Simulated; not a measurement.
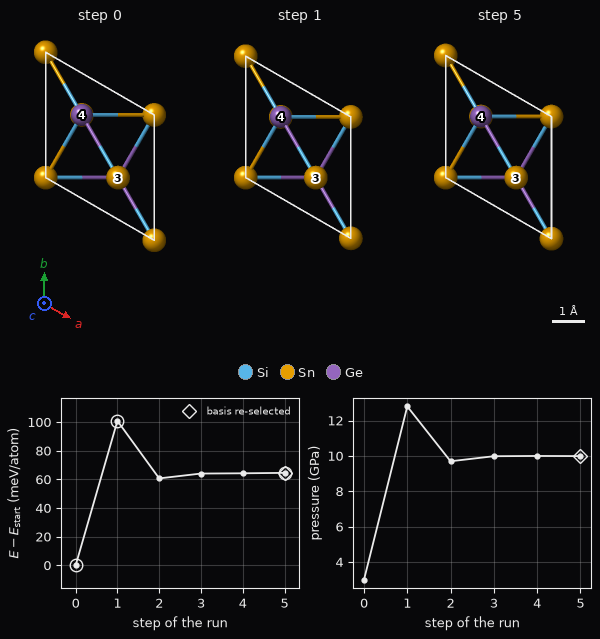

Frames of a relaxation of solid Si2SnGe (a generated structure, set up in R3m), marked on the history of the run. A ball-and-stick model of the conventional cell (3 times the calculation's cell), seen along the c axis. Lengths and directions refer to the drawn axes.

Case: relaxed at 10 GPa.

The calculation used DFT PBEsol, scalar-relativistic, plane waves, PAW. Set-up: plane-wave cutoff 420 eV; k-point mesh 12 × 12 × 12; occupations fermi dirac; smearing width 0.15 eV; target pressure 10 GPa; no spin polarisation; cell and atoms relaxed; force threshold 0.001 eV/Å; at most 60 steps.

**What happens along the run?**

The energy rises by 64.6 meV per atom in 4 accepted moves (5 points after the start). With the target pressure of 10 GPa, the enthalpy E + pV changes by −38.3 meV per atom. The largest force component goes from 0.00014 to 0.0003 eV/Å. Pressure: 3.00 GPa at the start and 9.99 GPa at the end. The SCF was repeated once at an unchanged geometry on a basis and grid sized afresh for the cell, which shifted the energy by 0.3 meV per atom at most. The atom that moves furthest relative to the cell is the Sn atom (0.014 Å along −c). By element the largest moves are Sn 0.014 Å, Si 0.011 Å, Ge 0.008 Å. Cell: a = b 4.022 → 3.919 Å (−2.6 %), c 19.818 → 19.390 Å (−2.2 %). Volume −7.1 %. Near-neighbour distances that change, for instance: Ge–Si 2.433 → 2.367 Å, Si–Sn 2.558 → 2.494 Å, Ge–Si 2.370 → 2.316 Å, Si–Sn 2.510 → 2.457 Å. The space group stays R3m (No. 160). The run took 63 s on 2 threads of Intel(R) Xeon(R) 6975P-C (Granite Rapids), on a shared host, peak memory 0.66 GiB. From step 0 to 1: a Si atom moves most (0.02 Å), volume −9.2 %, energy +101 meV per atom. From step 1 to 5: a Si atom moves most (0.03 Å), volume +2.3 %, energy −36.3 meV per atom.

```csv
step,"E − E(0), meV/atom","largest force component, eV/Å","pressure, GPa","volume, Å³/atom",note
0,0.00,0.0001,3.00,23.141,
1,100.91,0.4889,12.80,21.016,
2,60.73,0.0409,9.70,21.551,
3,64.11,0.0035,9.99,21.495,
4,64.29,0.0002,10.00,21.492,
5,64.58,0.0003,9.99,21.492,"same geometry, new basis"
```
